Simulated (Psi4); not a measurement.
Run report: SiH3, geometry relaxation (part 1 of 4)

SiH3, multiplicity 2, computed with TPSSh/def2-SVP, UKS, dispersion D3(BJ) (Psi4 1.11).

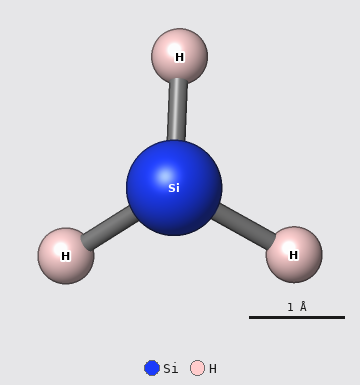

*The starting structure (ball-and-stick view, seen on its broad side).*

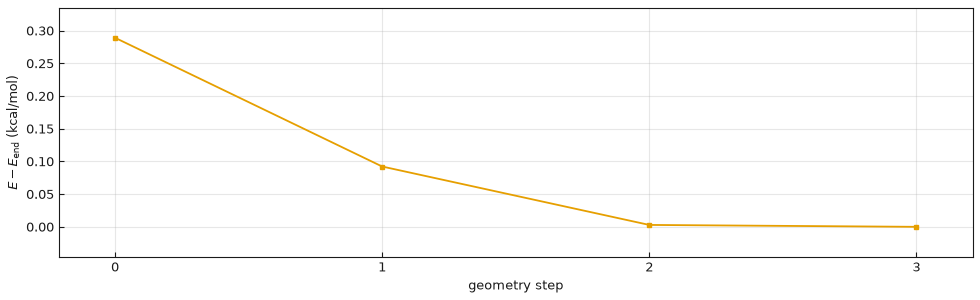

*Progress of the relaxation, step by step (steps are counted from 0).*

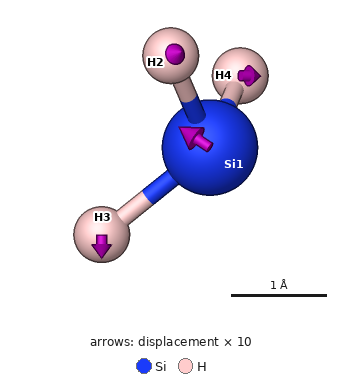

*The starting structure with the displacements as pink arrows, magnified 10 times (ball-and-stick view, seen at an oblique angle). The two geometries are laid on each other by the best rigid fit.*

Over 3 geometry steps the energy falls by 0.29 kcal/mol. The largest force component goes from 0.21 to 0.0046 eV/Å. The atom that moves furthest after the best rigid fit is Si1 (0.042 Å). By element the largest moves are Si 0.042 Å, H 0.027 Å. Among the angles that change: H2–Si1–H3 108.6° → 111.0°. (Atoms are counted from 1 in the order of the input.)

These pictures come from the run below.

Input file (input.in):
```
memory 1600 MB

molecule {
  0 2
  Si     1.124000     1.651140     0.941090
  H      2.091010     1.722300    -0.187470
  H      1.875310     1.366450     2.193260
  H      0.452630     2.971990     1.075490
  symmetry c1
}

set reference uks
set geom_maxiter 50

E, wfn = optimize('tpssh-d3bj2b/def2-SVP', return_wfn=True)
print_variables()
```

Launch command:
```bash
psi4 -i input.in -o input.out -n 1
```

What the program printed:
```
Psi4 1.11 release

gradient() will perform analytic gradient computation.

   => Loading Basis Set <=

    Name: DEF2-SVP
    Role: ORBITAL
    Keyword: BASIS

   => TPSSH-D3(BJ): Empirical Dispersion <=

        s6 =       1.000000
        s8 =       2.238200
        a1 =       0.452900
        a2 =       4.655000

         ---------------------------------------------------------
                                   SCF
                              UKS Reference
                        1 Threads,   1525 MiB Core
         ---------------------------------------------------------

  ==> Geometry <==

    Molecular point group: c1
    Full point group: C1

    Geometry (in Angstrom), charge = 0, multiplicity = 2:

       Center              X                  Y                   Z               Mass
    ------------   -----------------  -----------------  -----------------  -----------------
         SI          -0.034036411207    -0.035999043753    -0.008387921539    27.976926534650
         H            0.932973588793     0.035160956247    -1.136947921539     1.007825032230
         H            0.717273588793    -0.320689043753     1.243782078461     1.007825032230
         H           -0.705406411207     1.284850956247     0.126012078461     1.007825032230

  Running in c1 symmetry.

  Rotational constants: A =      4.59847  B =      4.58995  C =      2.86199 [cm^-1]
  Rotational constants: A = 137858.74778  B = 137603.37171  C =  85800.42427 [MHz]
  Nuclear repulsion =   15.595065861492763

  Charge       = 0
  Multiplicity = 2
  Electrons    = 17
  Nalpha       = 9
  Nbeta        = 8

  ==> Algorithm <==

  SCF Algorithm Type is DF.
  DIIS enabled.
  MOM disabled.
  Fractional occupation disabled.
  Guess Type is SAD.
  Energy threshold   = 1.00e-08
  Density threshold  = 1.00e-08
  Integral threshold = 1.00e-12

  ==> Primary Basis <==

  Basis Set: DEF2-SVP
    Blend: DEF2-SVP
    Number of shells: 17
    Number of basis functions: 33
    Number of Cartesian functions: 34
    Spherical Harmonics?: true
    Max angular momentum: 2

  ==> DFT Potential <==

   => LibXC <=

    Version 7.1.2

   => Composite Functional: TPSSH-D3BJ2B <=

    TPSSh-d3bj2b Hyb-GGA Exchange-Correlation Functional

    Deriv               =              1
    GGA                 =           TRUE
    Meta                =           TRUE

    Exchange Hybrid     =           TRUE
    MP2 Hybrid          =          FALSE

   => Exchange Functionals <=

    0.9000   Tao, Perdew, Staroverov & Scuseria

   => Exact (HF) Exchange <=

    0.1000               HF

   => Correlation Functionals <=

    1.0000   Tao, Perdew, Staroverov & Scuseria

   => LibXC Density Thresholds  <==

    XC_HYB_MGGA_XC_TPSSH:  1.00E-15

   => Molecular Quadrature <=

    Radial Scheme          =       TREUTLER
    Pruning Scheme         =           NONE
    Nuclear Scheme         =       TREUTLER

    Blocking Scheme        =         OCTREE
    BS radius alpha        =              1
    Pruning alpha          =              1
    Radial Points          =             75
    Spherical Points       =            302
    Total Points           =          87340
    Total Blocks           =            713
    Max Points             =            256
    Max Functions          =             33
    Weights Tolerance      =       1.00E-15

   => Loading Basis Set <=

    Name: (DEF2-SVP AUX)
    Role: JKFIT
    Keyword: DF_BASIS_SCF

  ==> Integral Setup <==

  DFHelper Memory: AOs need 0.002 GiB; user supplied 0.918 GiB.
  SCF_SUBTYPE=INCORE selected. In-core MEM_DF algorithm will be used.
  Using in-core AOs.

  ==> MemDFJK: Density-Fitted J/K Matrices <==

    J tasked:                   Yes
    K tasked:                   Yes
    wK tasked:                   No
    Memory [MiB]:               940
    Algorithm:                 Core
    Schwarz Cutoff:           1E-12
    Mask sparsity (%):       0.0000
    Fitting Condition:        1E-10

   => Auxiliary Basis Set <=

  Basis Set: (DEF2-SVP AUX)
    Blend: DEF2-UNIVERSAL-JKFIT
    Number of shells: 56
    Number of basis functions: 182
    Number of Cartesian functions: 215
    Spherical Harmonics?: true
    Max angular momentum: 4

  Cached 100.0% of DFT collocation blocks in 0.200 [GiB].

  Minimum eigenvalue in the overlap matrix is 1.9398862954E-02.
  Reciprocal condition number of the overlap matrix is 5.0308124441E-03.
    Using symmetric orthogonalization.

  ==> Pre-Iterations <==

  SCF Guess: Superposition of Atomic Densities via on-the-fly atomic UHF (no occupation information).

   -------------------------
    Irrep   Nso     Nmo
   -------------------------
     A         33      33
   -------------------------
    Total      33      33
   -------------------------

  ==> Iterations <==

                           Total Energy        Delta E     RMS |[F,P]|

   @DF-UKS iter SAD:  -290.81949108085826   -2.90819e+02   0.00000e+00
   @DF-UKS iter   1:  -291.13945978162877   -3.19969e-01   4.73382e-03 ADIIS/DIIS
   @DF-UKS iter   2:  -291.15679982051000   -1.73400e-02   2.37233e-03 ADIIS/DIIS
   @DF-UKS iter   3:  -291.16155255319063   -4.75273e-03   1.84566e-04 ADIIS/DIIS
   @DF-UKS iter   4:  -291.16158378839305   -3.12352e-05   5.12608e-05 DIIS
   @DF-UKS iter   5:  -291.16158623610073   -2.44771e-06   1.16354e-05 DIIS
   @DF-UKS iter   6:  -291.16158639452055   -1.58420e-07   1.47069e-06 DIIS
   @DF-UKS iter   7:  -291.16158639891006   -4.38951e-09   2.91519e-07 DIIS
   @DF-UKS iter   8:  -291.16158639913061   -2.20552e-10   5.08226e-08 DIIS
   @DF-UKS iter   9:  -291.16158639913567   -5.05906e-12   9.20095e-09 DIIS
  Energy and wave function converged.

  ==> Post-Iterations <==

   Electrons on quadrature grid:
      Nalpha   =    9.0000015449 ; deviation = 1.545e-06
      Nbeta    =    8.0000015351 ; deviation = 1.535e-06
      Ntotal   =   17.0000030800 ; deviation = 3.080e-06

   @Spin Contamination Metric:   1.971339966E-03
   @S^2 Expected:                7.500000000E-01
   @S^2 Observed:                7.519713400E-01
   @S   Expected:                5.000000000E-01
   @S   Observed:                5.000000000E-01

    Orbital Energies [Eh]
    ---------------------

    Alpha Occupied:

       1A    -65.985049     2A     -5.229848     3A     -3.584822
       4A     -3.579164     5A     -3.579158     6A     -0.525006
       7A     -0.346230     8A     -0.345998     9A     -0.223688

    Alpha Virtual:

      10A      0.032872    11A      0.033139    12A      0.070475
      13A      0.171382    14A      0.309443    15A      0.309556
      16A      0.361104    17A      0.401252    18A      0.401301
      19A      0.510564    20A      0.510769    21A      0.515468
      22A      0.633878    23A      0.910407    24A      0.910667
      25A      1.389296    26A      1.487382    27A      1.487658
      28A      1.659441    29A      1.739267    30A      1.739842
      31A      1.984455    32A      2.200859    33A      2.201412

    Beta Occupied:

       1A    -65.981811     2A     -5.225847     3A     -3.576592
       4A     -3.576587     5A     -3.575063     6A     -0.503623
       7A     -0.338842     8A     -0.338621

    Beta Virtual:

       9A     -0.121056    10A      0.056725    11A      0.057013
      12A      0.086625    13A      0.185188    14A      0.313891
      15A      0.313996    16A      0.406175    17A      0.437441
      18A      0.437540    19A      0.535286    20A      0.535516
      21A      0.544203    22A      0.666247    23A      0.940374
      24A      0.940631    25A      1.406957    26A      1.509868
      27A      1.510169    28A      1.680421    29A      1.759875
      30A      1.760441    31A      2.003582    32A      2.228027
      33A      2.228584

    Final Occupation by Irrep:
              A
    DOCC [     8 ]
    SOCC [     1 ]
    NA   [     9 ]
    NB   [     8 ]

  @DF-UKS Final Energy:  -291.16158639913567

   => Energetics <=

    Nuclear Repulsion Energy =             15.5950658614927633
    One-Electron Energy =                -433.4563820940254573
    Two-Electron Energy =                 146.5652488478768873
    DFT Exchange-Correlation Energy =     -19.8639322443298667
    Empirical Dispersion Energy =          -0.0015867701499052
    VV10 Nonlocal Energy =                  0.0000000000000000
    Total Energy =                       -291.1615863991356150

  UHF NO Occupations:
  HONO-2 :    7  A 1.9998610
  HONO-1 :    8  A 1.9992916
  HONO-0 :    9  A 1.0000000
  LUNO+0 :   10  A 0.0007084
  LUNO+1 :   11  A 0.0001390
  LUNO+2 :   12  A 0.0001379
  LUNO+3 :   13  A 0.0000003

Computation Completed

Properties will be evaluated at   0.000000,   0.000000,   0.000000 [a0]

Properties computed using the SCF density matrix

 Multipole Moments:

 ------------------------------------------------------------------------------------
     Multipole            Electronic (a.u.)      Nuclear  (a.u.)        Total (a.u.)
 ------------------------------------------------------------------------------------

 L = 1.  Multiply by 2.5417464519 to convert [e a0] to [Debye]
 Dipole X            :         -0.9361635            0.8850173           -0.0511462
 Dipole Y            :         -0.9895659            0.9360499           -0.0535160
 Dipole Z            :         -0.2298821            0.2181034           -0.0117788
 Magnitude           :                                                    0.0749575

 ------------------------------------------------------------------------------------

	total time  =          5 seconds =       0.08 minutes

         ------------------------------------------------------------
                                   SCF GRAD
         ------------------------------------------------------------

  ==> Geometry <==

    Molecular point group: c1
    Full point group: C1

    Geometry (in Angstrom), charge = 0, multiplicity = 2:

       Center              X                  Y                   Z               Mass
    ------------   -----------------  -----------------  -----------------  -----------------
         SI          -0.034036411207    -0.035999043753    -0.008387921539    27.976926534650
         H            0.932973588793     0.035160956247    -1.136947921539     1.007825032230
         H            0.717273588793    -0.320689043753     1.243782078461     1.007825032230
         H           -0.705406411207     1.284850956247     0.126012078461     1.007825032230

  Nuclear repulsion =   15.595065861492763

  ==> Basis Set <==

  Basis Set: DEF2-SVP
    Blend: DEF2-SVP
    Number of shells: 17
    Number of basis functions: 33
    Number of Cartesian functions: 34
    Spherical Harmonics?: true
    Max angular momentum: 2

  ==> DFJKGrad: Density-Fitted SCF Gradients <==

    Gradient:                    1
    J tasked:                  Yes
    K tasked:                  Yes
    wK tasked:                  No
    Integrals threads:           1
    Memory [MiB]:             1144
    Schwarz Cutoff:          1E-12
    Fitting Condition:       1E-10

   => Auxiliary Basis Set <=

  Basis Set: (DEF2-SVP AUX)
    Blend: DEF2-UNIVERSAL-JKFIT
    Number of shells: 56
    Number of basis functions: 182
    Number of Cartesian functions: 215
    Spherical Harmonics?: true
    Max angular momentum: 4

   => Molecular Quadrature <=

    Radial Scheme          =       TREUTLER
    Pruning Scheme         =           NONE
    Nuclear Scheme         =       TREUTLER

    Blocking Scheme        =         OCTREE
    BS radius alpha        =              1
    Pruning alpha          =              1
    Radial Points          =             75
    Spherical Points       =            302
    Total Points           =          87340
    Total Blocks           =            713
    Max Points             =            256
    Max Functions          =             33
    Weights Tolerance      =       1.00E-15

  -Total Gradient:
     Atom            X                  Y                   Z
    ------   -----------------  -----------------  -----------------
       1       -0.003905945147    -0.004035503245    -0.000826050460
       2        0.000177460087     0.001923482298     0.002537727040
       3        0.000586850299     0.002496934846    -0.001860464563
       4        0.003141282479    -0.000386112312     0.000147038025

	total time  =          0 seconds =       0.00 minutes

    			-----------------------------------------

    			 OPTKING 3.0: for geometry optimizations

    			        with contributions from

    			-----------------------------------------

	                            ===> Fragment 1 <==

	 Z (Atomic Numbers)          Masses                          Geom
	      14.000000            27.976927         -0.06431950 -0.06802833 -0.01585087
	       1.000000             1.007825          1.76306457  0.06644458 -2.14852019
	       1.000000             1.007825          1.35545064 -0.60601446  2.35040749
	       1.000000             1.007825         -1.33302492  2.42801642  0.23812832

	 - Coordinate -           - BOHR/RAD -       - ANG/DEG -
	 R(1,2)           =         2.811707           1.487891
	 R(1,3)           =         2.811468           1.487765
	 R(1,4)           =         2.811469           1.487765
	 B(2,1,3)         =         1.895821         108.622521
	 B(2,1,4)         =         1.895833         108.623201
	 B(3,1,4)         =         1.898360         108.768028
	 O(2,1,3,4)       =        -0.990394         -56.745413
	 O(3,1,2,4)       =         0.989092          56.670781
	 O(4,1,2,3)       =        -0.989086         -56.670433

	        --- Internal Coordinate Step in ANG or DEG, aJ/ANG or AJ/DEG ---
	-------------------------------------------------------------------------------
	           Coordinate      Previous         Force          Change          New
	           ----------      --------        ------          ------        ------
	               R(1,2)       1.48789        0.01415        0.00521       1.49310
	               R(1,3)       1.48777        0.01439        0.00530       1.49306
	               R(1,4)       1.48777        0.01439        0.00530       1.49306
	             B(2,1,3)     108.62252        0.00009        1.01876     109.64128
	             B(2,1,4)     108.62320        0.00009        1.01833     109.64154
	             B(3,1,4)     108.76803        0.00007        0.93037     109.69840
	           O(2,1,3,4)     -56.74541        0.00020        2.46623     -54.27918
	           O(3,1,2,4)      56.67078       -0.00019       -2.41985      54.25093
	           O(4,1,2,3)     -56.67043        0.00019        2.41963     -54.25080
	-------------------------------------------------------------------------------

	                                 ==> Convergence Check <==

	Measures of convergence in internal coordinates in au.

	Criteria marked as inactive (o), active & met (*), and active & unmet ( ).

	----------------------------------------------------------------------------------------------~
	   Step    Total Energy     Delta E     Max Force     RMS Force      Max Disp      RMS Disp   ~
	----------------------------------------------------------------------------------------------~
	  Convergence Criteria     1.00e-06 *    3.00e-04 *             o    1.20e-03 *             o~
	----------------------------------------------------------------------------------------------~
	     1    -291.16158640   -2.91e+02      2.65e-03      1.90e-03 o    4.30e-02      2.71e-02 o  ~
	----------------------------------------------------------------------------------------------

Next Geometry in Ang
	Fragment 1 (Ang)

	   Si  -0.0226125077  -0.0241644712  -0.0059261229
	    H   0.9353314340   0.0281517212  -1.1500226976
	    H   0.7170419057  -0.3306178024   1.2543230797
	    H  -0.7189564768   1.2899543774   0.1260840546

    Structure for next step:
    Molecular point group: c1
    Full point group: C1

    Geometry (in Angstrom), charge = 0, multiplicity = 2:

    SI          -0.032550843878    -0.034460072916    -0.008067788618
    H            0.925393097760     0.017856119418    -1.152164363315
    H            0.707103569485    -0.340913404168     1.252181414003
    H           -0.728894813059     1.279658775599     0.123942388938
```

Time and hardware: the Psi4 run behind this (4 atoms in its input) took 18 s on one thread of AMD EPYC 9R45 (Zen 5). The host was shared, so the time is rough.
